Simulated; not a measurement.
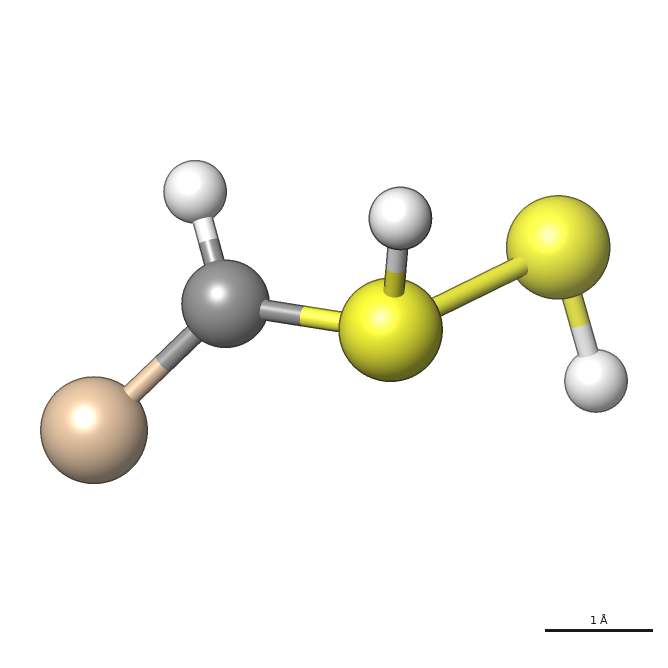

Every bond is drawn as one stick, whatever its order. Colours: sulfur yellow, carbon grey, silicon light orange, hydrogen white.

Charge +1, singlet. The geometry was computed by an optimisation with PBE-D4/def2-SVP. No frequency run is at hand to confirm it as a minimum.

> Count the atoms of each element.

CH3S2Si(+), 7 atoms: 1 carbon, 3 hydrogen, 2 sulfur and 1 silicon.

> Count the bonded pairs by element.

2 S–H, 1 C–S, 1 C–Si, 1 S–S, 1 C–H. Sticks follow a distance rule.

Time and hardware: the calculation behind this (7 atoms in its input) needed 28 s of wall time on 2 threads of Arm Neoverse V1. The host was shared, and the program was a development build.
